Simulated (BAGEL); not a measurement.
**C2H4GaN (SMILES N=C=[CH][GaH2]), step by step**

Wanted: the energy (HF/cc-pVDZ), then a single-point energy (NEVPT2(2,2)/cc-pVDZ), then a single-point energy (CASPT2(2,2)/cc-pVDZ) of C2H4GaN. 

Program for the calculation: BAGEL 1.2.2.

1 further run of the same task is left out (set aside as unsound or not needed).

### 1 The system as given

The species is C2H4GaN (8 atoms), meant as a singlet with charge 0. SMILES: `N=C=[CH][GaH2]`. The C3–H6 distance was set to 2.060 Å, away from the relaxed value. At this shape a bond of the SMILES string is far longer than usual.

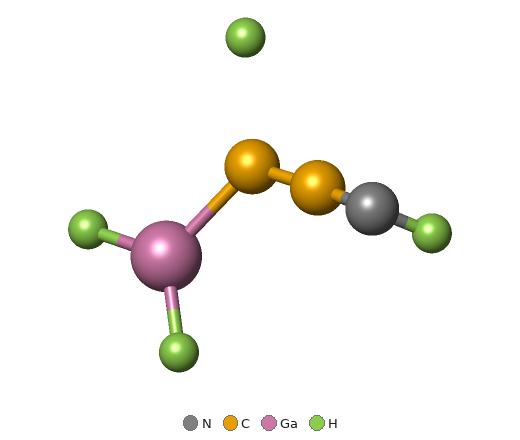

Viewed from a chosen angle; nitrogen grey, carbon amber, gallium pink, hydrogen green.

### 2 A single-point energy at HF/cc-pVDZ (density fitting with svp-jkfit) (run 1)

File input.json:

```json
{ "bagel": [

{
  "title": "molecule",
  "basis": "cc-pvdz.json",
  "df_basis": "svp-jkfit",
  "angstrom": true,
  "geometry": [
    { "atom": "N", "xyz": [   -0.174468,    2.018321,   -1.684740 ] },
    { "atom": "C", "xyz": [   -0.145768,    1.071521,   -0.926140 ] },
    { "atom": "C", "xyz": [   -0.039068,   -0.017679,   -0.207340 ] },
    { "atom": "Ga", "xyz": [   -0.892668,   -1.636979,   -0.822940 ] },
    { "atom": "H", "xyz": [   -0.922768,    2.697221,   -1.600340 ] },
    { "atom": "H", "xyz": [    1.040500,    0.073900,    1.545200 ] },
    { "atom": "H", "xyz": [   -0.743268,   -2.929779,    0.046160 ] },
    { "atom": "H", "xyz": [   -1.701968,   -1.580179,   -2.160840 ] }
  ]
},
{ "title": "hf" },
{ "title": "print", "file": "orbitals.molden", "orbitals": true }

]}
```

The basis set cc-pVDZ is read from a file made from the Basis Set Exchange's data (not shown).

Run with:

```
$ BAGEL_NUM_THREADS=1 BAGEL input.json > input.out
```

Standard output:

```text
* using 1 threads per process

  ===============================================================
  ===============================================================

  *** Geometry ***

  { "atom" : "N", "xyz" : [     -0.329697,      3.814074,     -3.183697 ] },
  { "atom" : "C", "xyz" : [     -0.275462,      2.024881,     -1.750151 ] },
  { "atom" : "C", "xyz" : [     -0.073828,     -0.033408,     -0.391816 ] },
  { "atom" : "Ga", "xyz" : [     -1.686898,     -3.093442,     -1.555131 ] },
  { "atom" : "H", "xyz" : [     -1.743779,      5.097009,     -3.024204 ] },
  { "atom" : "H", "xyz" : [      1.966260,      0.139651,      2.920005 ] },
  { "atom" : "H", "xyz" : [     -1.404573,     -5.536480,      0.087230 ] },
  { "atom" : "H", "xyz" : [     -3.216253,     -2.986106,     -4.083396 ] },

  Number of auxiliary basis functions:      565

  Since a DF basis is specified, we compute 2- and 3-index integrals:
    o Being stored without compression. Storage requirement is 0.036 GB

  Number of basis functions:       89
  Number of electrons      :       54

    * METHOD: MOLECULE                             0.20

  *** RHF ***

  === Nuclear Repulsion ===
   203.1797050840

      * DIIS with orbital gradients will be used.

  === RHF iteration (cc-pvdz.json) ===
      0      -2055.30648999          0.01379236           0.06
      1      -2055.43839932          0.01060471           0.05
      2      -2055.51245729          0.00184272           0.05
      3      -2055.51607935          0.00110659           0.05
      4      -2055.51695941          0.00023137           0.05
      5      -2055.51707276          0.00008056           0.05
      6      -2055.51708843          0.00003171           0.05
      7      -2055.51709024          0.00001574           0.05
      8      -2055.51709056          0.00000550           0.05
      9      -2055.51709061          0.00000171           0.05
     10      -2055.51709062          0.00000105           0.05
     11      -2055.51709062          0.00000057           0.05
     12      -2055.51709062          0.00000035           0.05
     13      -2055.51709062          0.00000019           0.05
     14      -2055.51709062          0.00000008           0.05
     15      -2055.51709062          0.00000004           0.05
     16      -2055.51709062          0.00000001           0.05
     17      -2055.51709062          0.00000001           0.05
    * SCF iteration converged.

    * Permanent dipole moment:
           (    0.612993,    -0.281243,    -0.017833) a.u.

    * METHOD: HF                                   1.07

    * METHOD: PRINT                                0.01

  ===============================================================
```

It took 1.4 s on 1 thread of AMD EPYC 9R45 (Zen 5), shared host; peak memory 0.15 GiB.

### 3 The energy at NEVPT2(2,2)/cc-pVDZ (density fitting with svp-jkfit) (run 2)

File calc.json:

```json
{ "bagel" : [

{
  "title" : "molecule",
  "basis" : "cc-pvdz.json",
  "df_basis" : "svp-jkfit",
  "angstrom" : true,
  "geometry" : [
    { "atom" : "N", "xyz" : [      -0.174468,       2.018321,      -1.684740 ] },
    { "atom" : "C", "xyz" : [      -0.145768,       1.071521,      -0.926140 ] },
    { "atom" : "C", "xyz" : [      -0.039068,      -0.017679,      -0.207340 ] },
    { "atom" : "Ga", "xyz" : [      -0.892668,      -1.636979,      -0.822940 ] },
    { "atom" : "H", "xyz" : [      -0.922768,       2.697221,      -1.600340 ] },
    { "atom" : "H", "xyz" : [       1.040500,       0.073900,       1.545200 ] },
    { "atom" : "H", "xyz" : [      -0.743268,      -2.929779,       0.046160 ] },
    { "atom" : "H", "xyz" : [      -1.701968,      -1.580179,      -2.160840 ] }
  ]
},

{
  "title" : "hf"
},

{
  "title" : "nevpt2",
  "nstate" : 1,
  "nact" : 2,
  "nclosed" : 26,
  "nspin" : 0,
  "active" : [27, 28],
  "maxiter" : 200,
  "natocc" : true,
  "ncore" : 12
},

{
  "title" : "print",
  "file" : "orbitals.molden",
  "orbitals" : true
}

]}
```

The basis set cc-pVDZ is read from a file made from the Basis Set Exchange's data (not shown).

Run with:

```
$ BAGEL_NUM_THREADS=1 BAGEL calc.json > calc.out
```

Standard output:

```text
* using 1 threads per process

  ===============================================================
  ===============================================================

  *** Geometry ***

  { "atom" : "N", "xyz" : [     -0.329697,      3.814074,     -3.183697 ] },
  { "atom" : "C", "xyz" : [     -0.275462,      2.024881,     -1.750151 ] },
  { "atom" : "C", "xyz" : [     -0.073828,     -0.033408,     -0.391816 ] },
[... 4 lines of this table left out ...]
  { "atom" : "H", "xyz" : [     -3.216253,     -2.986106,     -4.083396 ] },

  Number of auxiliary basis functions:      565

  Since a DF basis is specified, we compute 2- and 3-index integrals:
    o Being stored without compression. Storage requirement is 0.036 GB

  Number of basis functions:       89
  Number of electrons      :       54

    * METHOD: MOLECULE                             0.20

  *** RHF ***

  === Nuclear Repulsion ===
   203.1797050840

      * DIIS with orbital gradients will be used.

  === RHF iteration (cc-pvdz.json) ===
      0      -2055.30648999          0.01379236           0.06
      1      -2055.43839932          0.01060471           0.05
      2      -2055.51245729          0.00184272           0.05
[... 14 lines of this table left out ...]
     17      -2055.51709062          0.00000001           0.05
    * SCF iteration converged.

    * Permanent dipole moment:
           (    0.612993,    -0.281243,    -0.017833) a.u.

    * METHOD: HF                                   1.10

    * freezing 12 orbitals
  ---------------------------
      CASSCF calculation
  ---------------------------

    ==== Active orbitals : =====
         Orbital 27
         Orbital 28
    ============================

    * nstate   :      1
    * nclosed  :     26
    * nact     :      2
    * nvirt    :     61
  === CASSCF iteration (cc-pvdz.json) ===

    * Using the second-order algorithm

      0  0     -2055.54220026     2.73e-03      0.01

      1  0     -2055.55837679     2.70e-03      0.29
[... 17 lines of this table left out ...]
     10  0     -2055.57388384     9.05e-09      0.24

    * Second-order optimization converged. *

     guess   0:   closed 1.                   open ..

  === FCI iteration ===

      0  0     -2055.51293321     8.20e-02      0.00
      1  0     -2055.57376433     3.48e-03      0.00
      2  0 *   -2055.57388384     3.78e-16      0.00

     * ci vector, state   0, <S^2> = 0.0000
       2.     0.9373557354
       .2    -0.3483736864

  === DF-NEVPT2 calculation ===

    * 3-index integral transformation done
    * assembly done

      NEVPT2 correlation energy:   -0.4784918528      0.13

          (+0)     -0.4087016334
          (+0)'    -0.0135195081
          (+1)     -0.0164016956
          (+1)'    -0.0000000000
          (+2)     -0.0003581093
          (-1)     -0.0367647387
          (-1)'     0.0000000000
          (-2)     -0.0027461678

      NEVPT2 total energy:       -2056.0523756975

    * METHOD: NEVPT2                               3.36

    * METHOD: PRINT                                0.01

  ===============================================================
```

Run time: 5.1 s. Hardware: 1 thread of AMD EPYC 9R45 (Zen 5), shared host; peak memory 0.15 GiB.

### 4 The energy at CASPT2(2,2)/cc-pVDZ (density fitting with svp-jkfit) (run 3)

File caspt2.json:

```json
{ "bagel" : [

{
  "title" : "molecule",
  "basis" : "cc-pvdz.json",
  "df_basis" : "svp-jkfit",
  "angstrom" : true,
  "geometry" : [
    { "atom" : "N", "xyz" : [   -0.174468,    2.018321,   -1.684740 ] },
    { "atom" : "C", "xyz" : [   -0.145768,    1.071521,   -0.926140 ] },
    { "atom" : "C", "xyz" : [   -0.039068,   -0.017679,   -0.207340 ] },
    { "atom" : "Ga", "xyz" : [   -0.892668,   -1.636979,   -0.822940 ] },
    { "atom" : "H", "xyz" : [   -0.922768,    2.697221,   -1.600340 ] },
    { "atom" : "H", "xyz" : [    1.040500,    0.073900,    1.545200 ] },
    { "atom" : "H", "xyz" : [   -0.743268,   -2.929779,    0.046160 ] },
    { "atom" : "H", "xyz" : [   -1.701968,   -1.580179,   -2.160840 ] }
  ]
},
{
  "title" : "hf"
},
{
  "title" : "casscf",
  "nstate" : 1,
  "nact" : 2,
  "nclosed" : 26,
  "active" : [27, 28],
  "maxiter" : 200,
  "natocc" : true
},
{
  "title" : "print",
  "file" : "orbitals.molden",
  "orbitals" : true
},
{
  "title" : "smith",
  "method" : "caspt2",
  "ms" : true,
  "xms" : true,
  "sssr" : true,
  "shift" : 0.2,
  "shift_imag" : true,
  "ncore" : 12
}

]}
```

The basis set cc-pVDZ is read from a file made from the Basis Set Exchange's data (not shown).

Run with:

```
$ BAGEL_NUM_THREADS=1 BAGEL caspt2.json > caspt2.out
```

Standard output:

```text
* using 1 threads per process

  ===============================================================
  ===============================================================

  *** Geometry ***

  { "atom" : "N", "xyz" : [     -0.329697,      3.814074,     -3.183697 ] },
  { "atom" : "C", "xyz" : [     -0.275462,      2.024881,     -1.750151 ] },
  { "atom" : "C", "xyz" : [     -0.073828,     -0.033408,     -0.391816 ] },
[... 4 lines of this table left out ...]
  { "atom" : "H", "xyz" : [     -3.216253,     -2.986106,     -4.083396 ] },

  Number of auxiliary basis functions:      565

  Since a DF basis is specified, we compute 2- and 3-index integrals:
    o Being stored without compression. Storage requirement is 0.036 GB

  Number of basis functions:       89
  Number of electrons      :       54

    * METHOD: MOLECULE                             0.20

  *** RHF ***

  === Nuclear Repulsion ===
   203.1797050840

      * DIIS with orbital gradients will be used.

[... 6 lines left out ...]
    * SCF iteration converged.
[... 1 line left out ...]
    * Permanent dipole moment:
[... 27 lines left out ...]
    * Second-order optimization converged. *
[... 9 lines left out ...]
     * ci vector, state   0, <S^2> = 0.0000
[... 16 lines left out ...]
    * Zeroth order energy : state  0       -0.6125772343

    * CASPT2 iteration is performed using orthogonal basis

      -------------------------------------------  CASPT2 iteration  ---------------------------------------------------
       #      aibj      arbs      arbi      airj      risj      airs      arst      rist         Etot      error   time
      ------------------------------------------------------------------------------------------------------------------

       0  -0.40718  -0.00349  -0.03907  -0.01828  -0.00059  -0.01262  -0.00000  -0.00000   -0.4812281  0.0009196   0.07
       1  -0.40734  -0.00351  -0.03918  -0.01845  -0.00063  -0.01283  -0.00000  -0.00000   -0.4819436  0.0001547   0.05
       2  -0.40735  -0.00351  -0.03918  -0.01846  -0.00063  -0.01283  -0.00000  -0.00000   -0.4819666  0.0000315   0.05
       3  -0.40736  -0.00351  -0.03919  -0.01846  -0.00063  -0.01283  -0.00000  -0.00000   -0.4819674  0.0000060   0.06
       4  -0.40736  -0.00351  -0.03919  -0.01846  -0.00063  -0.01283   0.00000  -0.00000   -0.4819675  0.0000010   0.06

      ------------------------------------------------------------------------------------------------------------------

    * CASPT2 energy : state  0    -2056.0596229687
        w/o shift correction      -2056.0558513078
        reference weight              0.8387149439

    * METHOD: SMITH                                0.47

  ===============================================================
```

Wall time 5.1 s (1 thread of AMD EPYC 9R45 (Zen 5), shared host); peak memory 0.24 GiB.

### 5 Results

| quantity | value |
| --- | --- |
| run 1, HF/cc-pVDZ: total energy | -2055.51709 Eh |
| run 1, HF/cc-pVDZ: dipole moment | 1.71 D |
| run 1, HF/cc-pVDZ: HOMO energy | -9.78 eV |
| run 1, HF/cc-pVDZ: LUMO energy | 0.34 eV |
| run 1, HF/cc-pVDZ: HOMO–LUMO gap | 10.12 eV |
| run 2, NEVPT2(2,2)/cc-pVDZ: total energy | -2056.05238 Eh |
| run 3, CASPT2(2,2)/cc-pVDZ: total energy | -2056.05962 Eh |
